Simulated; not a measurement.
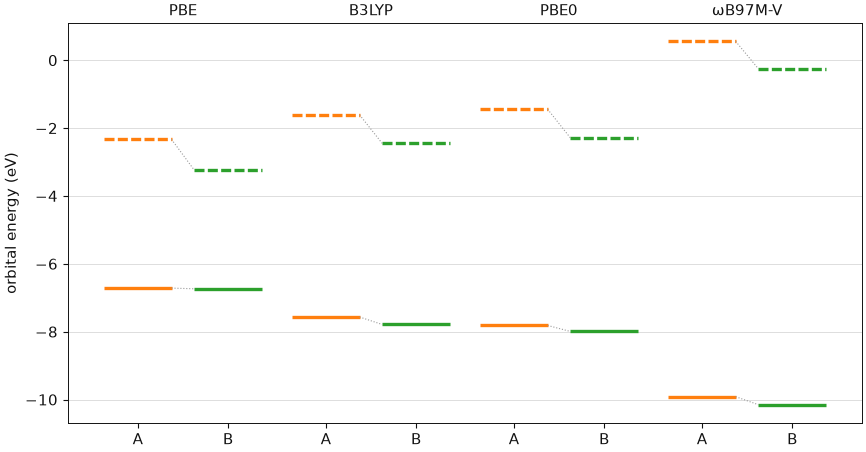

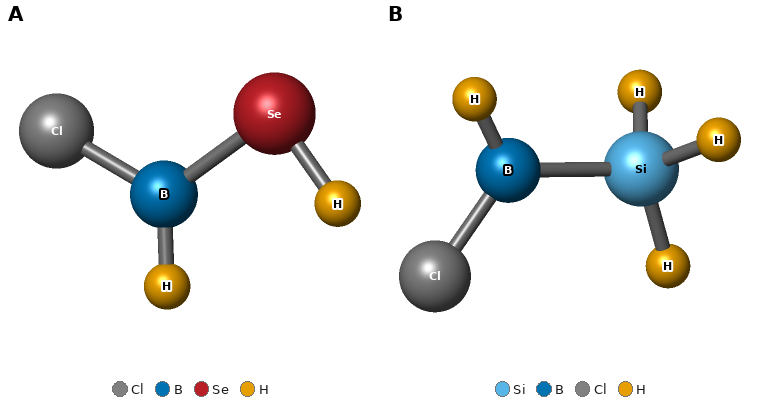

One change: A, BH₂SeCl (SMILES ClB[SeH]), becomes B, BSiH₄Cl (SMILES [SiH3]BCl). SeH on B is replaced by SiH₃. HOMO (solid) and LUMO (dashed) computed in def2-TZVPP at PBE0-D4/def2-TZVP geometries, both minima by their frequencies, gas phase. Empty levels above zero depend strongly on the basis.

**What does the change do to HOMO and LUMO?**

PBE: the HOMO falls by 0.02 eV, the LUMO falls by 0.90 eV, and the separation goes from 4.38 to 3.50 eV. B3LYP: the HOMO falls by 0.22 eV, the LUMO falls by 0.84 eV, and the separation goes from 5.96 to 5.34 eV. PBE0: the HOMO falls by 0.18 eV, the LUMO falls by 0.84 eV, and the separation goes from 6.37 to 5.71 eV. ωB97M-V: the HOMO falls by 0.24 eV, the LUMO falls by 0.81 eV, and the separation goes from 10.47 to 9.90 eV.

**Do the functionals agree on the effect?**

They agree on the direction for both levels; the HOMO shift lies between −0.24 and −0.02 eV and the LUMO shift between −0.90 and −0.81 eV, while the separations themselves differ by up to 6.4 eV between functionals.
